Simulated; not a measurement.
## Run report: AlSiH4ClO, molecular dynamics (part 1 of 2)

System: AlSiH4ClO.
Method: RHF/STO-3G.

It belongs to a series of runs on one base structure; here: dynamics from the last frame of an earlier run. Figures and captions count atoms from 1; the log counts them from 0 in places.

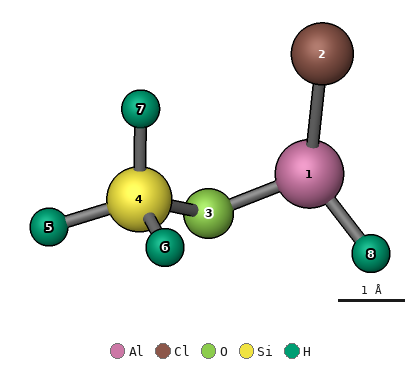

The structure as given in the input (ball-and-stick view, seen at a tilt; atoms are numbered from 1 in the order of the input). Sticks mark near contacts. Bond lengths as drawn: Al–Cl 2.17 Å, Al–H 1.55 Å, Al–O 1.66 Å, H–Si 1.30 to 1.49 Å and O–Si 1.71 Å.

### Input file
```yaml
crystal:
  periodic: [false, false, false]
  atoms:
    - { symbol: Al, position_ang: [0.024839, -0.242992, -0.313431] }
    - { symbol: Cl, position_ang: [0.562107, -1.517138, 1.358173] }
    - { symbol: O, position_ang: [0.896986, -0.534524, -1.695044] }
    - { symbol: Si, position_ang: [2.519901, -1.062106, -1.602899] }
    - { symbol: H, position_ang: [3.190257, -1.438809, -2.835501] }
    - { symbol: H, position_ang: [3.267516, -0.087794, -1.187919] }
    - { symbol: H, position_ang: [2.745736, -2.132302, -0.585798] }
    - { symbol: H, position_ang: [-0.157146, 1.289241, -0.231091] }
basis:
  gaussian: { orbitals: STO-3G }
hamiltonian:
  xc: hf
md:
  timestep: 1.0
  n_steps: 100
  ensemble: nvt_langevin
  temperature: 300.0
  initial_velocities: maxwell_boltzmann
  seed: 431695
  friction: 0.02
```

Hardware: 1 thread of Arm Neoverse V2, 24 GiB of memory available, shared host.

Run as:
```bash
dft run input.yaml --threads 1 --pin off --max-ram 2048MiB --backend cpu --events-out ev --progress --plain --runs-dir out
```

### Log
```
Engine: dft, aarch64-unknown-linux-gnu
Functional definition: HF
  exchange = exact_x
  correlation = 0
465 factors; integrals over basis functions are off by at most 1.4e-5 eV
mean field evaluation 1: about -28718.2058 eV, gradient 2.7e1 eV
mean field evaluation 2: about -28718.2450 eV, gradient 2.7e1 eV
mean field evaluation 4: about -28721.1036 eV, gradient 1.8e0 eV
mean field evaluation 8: about -28721.1202 eV, gradient 1.7e-2 eV
mean field -28721.12021166 eV, -1055.4816999040 hartree, gradient 3.0e-5 eV, S^2 0.000000; 0 other end points of the search recorded, 0 dependent functions left out
the calculation of the forces begins
reference -28721.12021166 eV, -1055.4816999040 hartree; 28, 28 occupied and 8, 8 virtual orbitals, 465 factors
md step     0: t =     0.00 fs  T =   262.5 K  F+E_penalty+E_count = -28721.12021166 eV  E_kin = 0.271446 eV  (28 SCF iters)
these checks for a lower state are left out or cut short: starts, cluster_reference, orbital_swaps, neighbouring_geometries, increment
465 factors; integrals over basis functions are off by at most 1.4e-5 eV
mean field evaluation 16: about -28721.2710 eV, gradient 1.4e-5 eV
mean field -28721.27098832 eV, -1055.4872408439 hartree, gradient 1.4e-5 eV, S^2 0.000000; 0 other end points of the search recorded, 0 dependent functions left out
the calculation of the forces begins
reference -28721.27098832 eV, -1055.4872408439 hartree; 28, 28 occupied and 8, 8 virtual orbitals, 465 factors
md step     1: t =     1.00 fs  T =   410.9 K  F+E_penalty+E_count = -28721.27098832 eV  E_kin = 0.424913 eV  (24 SCF iters)
[... from here on the SCF iterations and repeated set-up lines of each step are left out, up to the last step ...]
md step     2: t =     2.00 fs  T =   663.8 K  F+E_penalty+E_count = -28721.54598025 eV  E_kin = 0.686437 eV  (24 SCF iters)
md step     3: t =     3.00 fs  T =   723.1 K  F+E_penalty+E_count = -28721.63764980 eV  E_kin = 0.747758 eV  (24 SCF iters)
md step     4: t =     4.00 fs  T =   605.2 K  F+E_penalty+E_count = -28721.54070061 eV  E_kin = 0.625795 eV  (24 SCF iters)
md step     5: t =     5.00 fs  T =   522.6 K  F+E_penalty+E_count = -28721.46325562 eV  E_kin = 0.540445 eV  (24 SCF iters)
md step     6: t =     6.00 fs  T =   635.3 K  F+E_penalty+E_count = -28721.55743126 eV  E_kin = 0.656926 eV  (24 SCF iters)
md step     7: t =     7.00 fs  T =   781.5 K  F+E_penalty+E_count = -28721.77315404 eV  E_kin = 0.808158 eV  (24 SCF iters)
md step     8: t =     8.00 fs  T =   973.1 K  F+E_penalty+E_count = -28721.97075819 eV  E_kin = 1.006313 eV  (24 SCF iters)
md step     9: t =     9.00 fs  T =  1053.5 K  F+E_penalty+E_count = -28722.03241957 eV  E_kin = 1.089395 eV  (24 SCF iters)
md step    10: t =    10.00 fs  T =   918.1 K  F+E_penalty+E_count = -28721.92409215 eV  E_kin = 0.949370 eV  (24 SCF iters)
md step    11: t =    11.00 fs  T =   815.9 K  F+E_penalty+E_count = -28721.75779511 eV  E_kin = 0.843746 eV  (24 SCF iters)
md step    12: t =    12.00 fs  T =   750.5 K  F+E_penalty+E_count = -28721.78311983 eV  E_kin = 0.776045 eV  (24 SCF iters)
md step    13: t =    13.00 fs  T =   989.8 K  F+E_penalty+E_count = -28722.05216364 eV  E_kin = 1.023566 eV  (24 SCF iters)
md step    14: t =    14.00 fs  T =  1137.9 K  F+E_penalty+E_count = -28722.27056088 eV  E_kin = 1.176656 eV  (24 SCF iters)
md step    15: t =    15.00 fs  T =  1037.7 K  F+E_penalty+E_count = -28722.24407697 eV  E_kin = 1.073030 eV  (24 SCF iters)
md step    16: t =    16.00 fs  T =   837.3 K  F+E_penalty+E_count = -28722.03965354 eV  E_kin = 0.865812 eV  (24 SCF iters)
md step    17: t =    17.00 fs  T =   672.2 K  F+E_penalty+E_count = -28721.85695016 eV  E_kin = 0.695134 eV  (24 SCF iters)
md step    18: t =    18.00 fs  T =   639.3 K  F+E_penalty+E_count = -28721.84680851 eV  E_kin = 0.661061 eV  (24 SCF iters)
md step    19: t =    19.00 fs  T =   785.6 K  F+E_penalty+E_count = -28721.98560625 eV  E_kin = 0.812359 eV  (24 SCF iters)
md step    20: t =    20.00 fs  T =   844.8 K  F+E_penalty+E_count = -28722.10889870 eV  E_kin = 0.873637 eV  (24 SCF iters)
md step    21: t =    21.00 fs  T =   785.0 K  F+E_penalty+E_count = -28722.06309314 eV  E_kin = 0.811714 eV  (24 SCF iters)
md step    22: t =    22.00 fs  T =   570.5 K  F+E_penalty+E_count = -28721.83858923 eV  E_kin = 0.589945 eV  (24 SCF iters)
md step    23: t =    23.00 fs  T =   359.1 K  F+E_penalty+E_count = -28721.64110053 eV  E_kin = 0.371356 eV  (46 SCF iters)
md step    24: t =    24.00 fs  T =   364.9 K  F+E_penalty+E_count = -28721.69629296 eV  E_kin = 0.377352 eV  (23 SCF iters)
md step    25: t =    25.00 fs  T =   606.5 K  F+E_penalty+E_count = -28721.92920863 eV  E_kin = 0.627198 eV  (23 SCF iters)
md step    26: t =    26.00 fs  T =   688.8 K  F+E_penalty+E_count = -28722.06704723 eV  E_kin = 0.712300 eV  (23 SCF iters)
md step    27: t =    27.00 fs  T =   630.3 K  F+E_penalty+E_count = -28721.96995592 eV  E_kin = 0.651730 eV  (23 SCF iters)
md step    28: t =    28.00 fs  T =   446.3 K  F+E_penalty+E_count = -28721.74577966 eV  E_kin = 0.461528 eV  (23 SCF iters)
md step    29: t =    29.00 fs  T =   316.9 K  F+E_penalty+E_count = -28721.62766481 eV  E_kin = 0.327732 eV  (23 SCF iters)
md step    30: t =    30.00 fs  T =   362.0 K  F+E_penalty+E_count = -28721.71509097 eV  E_kin = 0.374304 eV  (23 SCF iters)
md step    31: t =    31.00 fs  T =   500.9 K  F+E_penalty+E_count = -28721.90934060 eV  E_kin = 0.517923 eV  (23 SCF iters)
md step    32: t =    32.00 fs  T =   596.5 K  F+E_penalty+E_count = -28722.03236644 eV  E_kin = 0.616836 eV  (23 SCF iters)
md step    33: t =    33.00 fs  T =   454.1 K  F+E_penalty+E_count = -28721.99236086 eV  E_kin = 0.469565 eV  (23 SCF iters)
md step    34: t =    34.00 fs  T =   319.0 K  F+E_penalty+E_count = -28721.87733634 eV  E_kin = 0.329855 eV  (23 SCF iters)
md step    35: t =    35.00 fs  T =   328.5 K  F+E_penalty+E_count = -28721.85606556 eV  E_kin = 0.339729 eV  (23 SCF iters)
md step    36: t =    36.00 fs  T =   503.2 K  F+E_penalty+E_count = -28722.00854385 eV  E_kin = 0.520358 eV  (24 SCF iters)
md step    37: t =    37.00 fs  T =   665.9 K  F+E_penalty+E_count = -28722.18588042 eV  E_kin = 0.688553 eV  (24 SCF iters)
md step    38: t =    38.00 fs  T =   637.0 K  F+E_penalty+E_count = -28722.20957531 eV  E_kin = 0.658691 eV  (24 SCF iters)
md step    39: t =    39.00 fs  T =   519.9 K  F+E_penalty+E_count = -28722.12893562 eV  E_kin = 0.537612 eV  (24 SCF iters)
md step    40: t =    40.00 fs  T =   496.9 K  F+E_penalty+E_count = -28722.10346939 eV  E_kin = 0.513789 eV  (24 SCF iters)
md step    41: t =    41.00 fs  T =   561.3 K  F+E_penalty+E_count = -28722.17015182 eV  E_kin = 0.580463 eV  (24 SCF iters)
md step    42: t =    42.00 fs  T =   649.3 K  F+E_penalty+E_count = -28722.26843658 eV  E_kin = 0.671441 eV  (24 SCF iters)
md step    43: t =    43.00 fs  T =   704.6 K  F+E_penalty+E_count = -28722.32323432 eV  E_kin = 0.728662 eV  (24 SCF iters)
md step    44: t =    44.00 fs  T =   673.0 K  F+E_penalty+E_count = -28722.29960222 eV  E_kin = 0.695897 eV  (24 SCF iters)
md step    45: t =    45.00 fs  T =   572.8 K  F+E_penalty+E_count = -28722.22347339 eV  E_kin = 0.592342 eV  (24 SCF iters)
md step    46: t =    46.00 fs  T =   469.3 K  F+E_penalty+E_count = -28722.16218554 eV  E_kin = 0.485295 eV  (24 SCF iters)
md step    47: t =    47.00 fs  T =   483.5 K  F+E_penalty+E_count = -28722.18860889 eV  E_kin = 0.499927 eV  (24 SCF iters)
md step    48: t =    48.00 fs  T =   571.9 K  F+E_penalty+E_count = -28722.28172147 eV  E_kin = 0.591356 eV  (24 SCF iters)
md step    49: t =    49.00 fs  T =   591.0 K  F+E_penalty+E_count = -28722.32521693 eV  E_kin = 0.611146 eV  (24 SCF iters)
md step    50: t =    50.00 fs  T =   546.4 K  F+E_penalty+E_count = -28722.24369217 eV  E_kin = 0.564971 eV  (24 SCF iters)
md step    51: t =    51.00 fs  T =   360.7 K  F+E_penalty+E_count = -28722.09496663 eV  E_kin = 0.373019 eV  (23 SCF iters)
md step    52: t =    52.00 fs  T =   282.7 K  F+E_penalty+E_count = -28722.00457365 eV  E_kin = 0.292373 eV  (24 SCF iters)
md step    53: t =    53.00 fs  T =   276.5 K  F+E_penalty+E_count = -28722.01644540 eV  E_kin = 0.285926 eV  (24 SCF iters)
md step    54: t =    54.00 fs  T =   340.0 K  F+E_penalty+E_count = -28722.06889411 eV  E_kin = 0.351595 eV  (23 SCF iters)
md step    55: t =    55.00 fs  T =   347.2 K  F+E_penalty+E_count = -28722.08358616 eV  E_kin = 0.359047 eV  (24 SCF iters)
md step    56: t =    56.00 fs  T =   296.3 K  F+E_penalty+E_count = -28722.03779637 eV  E_kin = 0.306374 eV  (24 SCF iters)
md step    57: t =    57.00 fs  T =   227.9 K  F+E_penalty+E_count = -28721.95688718 eV  E_kin = 0.235678 eV  (24 SCF iters)
md step    58: t =    58.00 fs  T =   199.4 K  F+E_penalty+E_count = -28721.94439196 eV  E_kin = 0.206194 eV  (24 SCF iters)
md step    59: t =    59.00 fs  T =   314.1 K  F+E_penalty+E_count = -28722.05266720 eV  E_kin = 0.324826 eV  (24 SCF iters)
md step    60: t =    60.00 fs  T =   474.9 K  F+E_penalty+E_count = -28722.17999006 eV  E_kin = 0.491134 eV  (24 SCF iters)
md step    61: t =    61.00 fs  T =   528.9 K  F+E_penalty+E_count = -28722.19629020 eV  E_kin = 0.546966 eV  (24 SCF iters)
md step    62: t =    62.00 fs  T =   456.7 K  F+E_penalty+E_count = -28722.12056528 eV  E_kin = 0.472294 eV  (46 SCF iters)
md step    63: t =    63.00 fs  T =   372.3 K  F+E_penalty+E_count = -28722.08392968 eV  E_kin = 0.385032 eV  (23 SCF iters)
md step    64: t =    64.00 fs  T =   426.4 K  F+E_penalty+E_count = -28722.14634284 eV  E_kin = 0.440901 eV  (24 SCF iters)
md step    65: t =    65.00 fs  T =   541.7 K  F+E_penalty+E_count = -28722.25873553 eV  E_kin = 0.560118 eV  (24 SCF iters)
md step    66: t =    66.00 fs  T =   622.3 K  F+E_penalty+E_count = -28722.31710449 eV  E_kin = 0.643542 eV  (24 SCF iters)
md step    67: t =    67.00 fs  T =   604.6 K  F+E_penalty+E_count = -28722.29790021 eV  E_kin = 0.625163 eV  (23 SCF iters)
md step    68: t =    68.00 fs  T =   568.1 K  F+E_penalty+E_count = -28722.23612485 eV  E_kin = 0.587503 eV  (24 SCF iters)
md step    69: t =    69.00 fs  T =   487.2 K  F+E_penalty+E_count = -28722.21129745 eV  E_kin = 0.503773 eV  (23 SCF iters)
md step    70: t =    70.00 fs  T =   573.2 K  F+E_penalty+E_count = -28722.29281266 eV  E_kin = 0.592763 eV  (24 SCF iters)
md step    71: t =    71.00 fs  T =   645.5 K  F+E_penalty+E_count = -28722.40371481 eV  E_kin = 0.667485 eV  (24 SCF iters)
md step    72: t =    72.00 fs  T =   679.5 K  F+E_penalty+E_count = -28722.43754952 eV  E_kin = 0.702708 eV  (23 SCF iters)
md step    73: t =    73.00 fs  T =   631.2 K  F+E_penalty+E_count = -28722.39305890 eV  E_kin = 0.652739 eV  (23 SCF iters)
md step    74: t =    74.00 fs  T =   548.4 K  F+E_penalty+E_count = -28722.34534968 eV  E_kin = 0.567088 eV  (23 SCF iters)
md step    75: t =    75.00 fs  T =   527.9 K  F+E_penalty+E_count = -28722.35051782 eV  E_kin = 0.545940 eV  (23 SCF iters)
md step    76: t =    76.00 fs  T =   546.4 K  F+E_penalty+E_count = -28722.38692956 eV  E_kin = 0.565048 eV  (23 SCF iters)
md step    77: t =    77.00 fs  T =   586.9 K  F+E_penalty+E_count = -28722.39073798 eV  E_kin = 0.606884 eV  (23 SCF iters)
md step    78: t =    78.00 fs  T =   450.4 K  F+E_penalty+E_count = -28722.33274831 eV  E_kin = 0.465734 eV  (21 SCF iters)
md step    79: t =    79.00 fs  T =   361.8 K  F+E_penalty+E_count = -28722.24075862 eV  E_kin = 0.374109 eV  (21 SCF iters)
md step    80: t =    80.00 fs  T =   313.3 K  F+E_penalty+E_count = -28722.15915548 eV  E_kin = 0.323948 eV  (21 SCF iters)
md step    81: t =    81.00 fs  T =   278.3 K  F+E_penalty+E_count = -28722.15062481 eV  E_kin = 0.287788 eV  (21 SCF iters)
md step    82: t =    82.00 fs  T =   302.9 K  F+E_penalty+E_count = -28722.22883687 eV  E_kin = 0.313243 eV  (21 SCF iters)
md step    83: t =    83.00 fs  T =   291.1 K  F+E_penalty+E_count = -28722.31645110 eV  E_kin = 0.301052 eV  (21 SCF iters)
md step    84: t =    84.00 fs  T =   280.9 K  F+E_penalty+E_count = -28722.34686815 eV  E_kin = 0.290524 eV  (21 SCF iters)
md step    85: t =    85.00 fs  T =   276.8 K  F+E_penalty+E_count = -28722.32892835 eV  E_kin = 0.286244 eV  (21 SCF iters)
md step    86: t =    86.00 fs  T =   273.6 K  F+E_penalty+E_count = -28722.30427378 eV  E_kin = 0.282953 eV  (21 SCF iters)
md step    87: t =    87.00 fs  T =   313.1 K  F+E_penalty+E_count = -28722.31603884 eV  E_kin = 0.323814 eV  (21 SCF iters)
md step    88: t =    88.00 fs  T =   340.5 K  F+E_penalty+E_count = -28722.36662915 eV  E_kin = 0.352118 eV  (21 SCF iters)
md step    89: t =    89.00 fs  T =   388.5 K  F+E_penalty+E_count = -28722.40765341 eV  E_kin = 0.401764 eV  (23 SCF iters)
md step    90: t =    90.00 fs  T =   372.3 K  F+E_penalty+E_count = -28722.41421959 eV  E_kin = 0.385026 eV  (23 SCF iters)
md step    91: t =    91.00 fs  T =   382.6 K  F+E_penalty+E_count = -28722.39435128 eV  E_kin = 0.395636 eV  (23 SCF iters)
md step    92: t =    92.00 fs  T =   404.4 K  F+E_penalty+E_count = -28722.37524879 eV  E_kin = 0.418229 eV  (22 SCF iters)
md step    93: t =    93.00 fs  T =   448.3 K  F+E_penalty+E_count = -28722.38879863 eV  E_kin = 0.463586 eV  (23 SCF iters)
md step    94: t =    94.00 fs  T =   475.4 K  F+E_penalty+E_count = -28722.41681588 eV  E_kin = 0.491610 eV  (23 SCF iters)
md step    95: t =    95.00 fs  T =   485.1 K  F+E_penalty+E_count = -28722.42124977 eV  E_kin = 0.501612 eV  (23 SCF iters)
md step    96: t =    96.00 fs  T =   434.1 K  F+E_penalty+E_count = -28722.39528873 eV  E_kin = 0.448864 eV  (23 SCF iters)
md step    97: t =    97.00 fs  T =   387.1 K  F+E_penalty+E_count = -28722.37883655 eV  E_kin = 0.400333 eV  (23 SCF iters)
md step    98: t =    98.00 fs  T =   412.3 K  F+E_penalty+E_count = -28722.40740977 eV  E_kin = 0.426343 eV  (23 SCF iters)
md step    99: t =    99.00 fs  T =   482.7 K  F+E_penalty+E_count = -28722.46403482 eV  E_kin = 0.499104 eV  (24 SCF iters)
these checks for a lower state are left out or cut short: starts, cluster_reference, orbital_swaps, neighbouring_geometries, increment
466 factors; integrals over basis functions are off by at most 1.2e-5 eV
mean field -28722.50011461 eV, -1055.5324104022 hartree, gradient 8.7e-6 eV, S^2 0.000000; 0 other end points of the search recorded, 0 dependent functions left out
the calculation of the forces begins
reference -28722.50011461 eV, -1055.5324104022 hartree; 28, 28 occupied and 8, 8 virtual orbitals, 466 factors
466 factors; integrals over basis functions are off by at most 1.2e-5 eV
mean field evaluation 736: about -28722.5011 eV, gradient 2.5e-5 eV
mean field -28722.50011461 eV, -1055.5324104022 hartree, gradient 8.6e-6 eV, S^2 0.000000; 1 other end points of the search recorded, 0 dependent functions left out
the calculation of the forces begins
reference -28722.50011461 eV, -1055.5324104022 hartree; 28, 28 occupied and 8, 8 virtual orbitals, 466 factors
md step   100: t =   100.00 fs  T =   553.8 K  F+E_penalty+E_count = -28722.50011461 eV  E_kin = 0.572716 eV  (46 SCF iters)
```

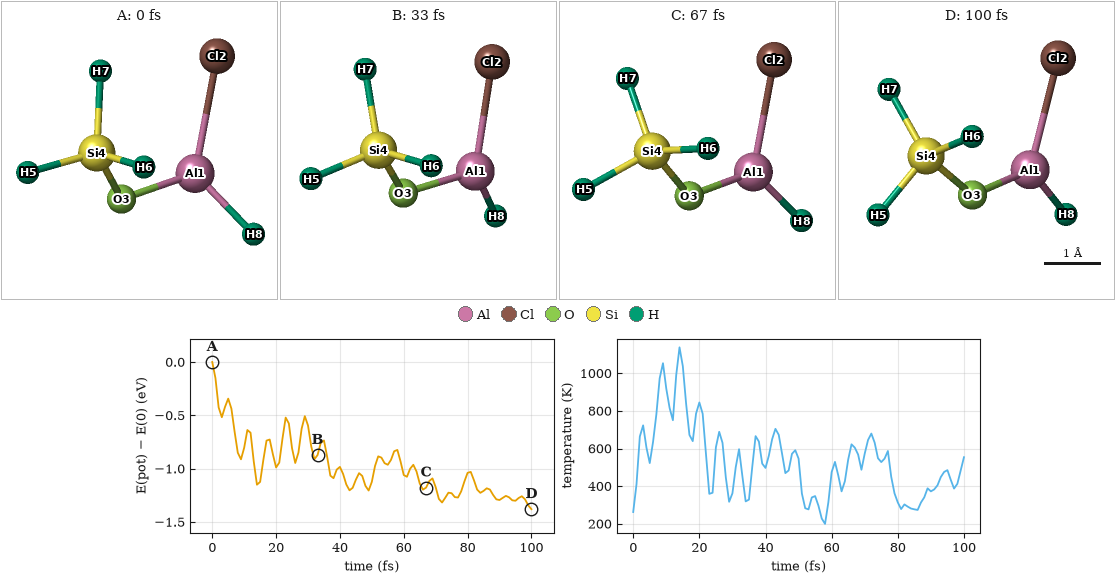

Frames of the molecular dynamics (ball-and-stick, seen at a tilt) above the curves, on which the letters mark them. The trajectory kept here has 101 frames over 100 fs. The temperature starts at 262 K, ranges from 199 to 1138 K and averages 426 K over the second half. The potential energy ends 1.380 eV below its first value. After an unweighted best fit of the last frame on the first, the root-mean-square displacement is 0.63 Å, and H8 has moved furthest (1.05 Å).

```
Total energy: -28722.50011461 eV, -1055.5324104022 hartree
Atom 0 at    -0.118965    -0.389469    -0.303208 Å, force     0.023111    -0.083711     0.535811 eV/Å
Atom 1 at     0.614353    -1.357616     1.398046 Å, force    -0.073697     0.026913    -0.034892 eV/Å
Atom 2 at     0.913969    -0.402267    -1.547504 Å, force     1.368967    -0.384201    -0.080939 eV/Å
Atom 3 at     2.461909    -1.000058    -1.886068 Å, force    -1.440810     0.490220     0.693419 eV/Å
Atom 4 at     2.497014    -0.767465    -3.285701 Å, force     0.662376    -0.357538    -0.212543 eV/Å
Atom 5 at     3.529052    -0.292935    -1.208493 Å, force    -0.639202    -0.152915    -0.322692 eV/Å
Atom 6 at     2.574792    -2.392808    -1.515226 Å, force    -0.087049     0.529412    -0.382235 eV/Å
Atom 7 at    -1.448106     0.231948    -0.209025 Å, force     0.186304    -0.068179    -0.195929 eV/Å
Dipole moment:    -0.099425     0.236816    -0.547723 e Å
```

The run behind this (8 atoms in its input) took 42 s of wall time on one thread of Arm Neoverse V2. The machine was shared, and the program was a development build.
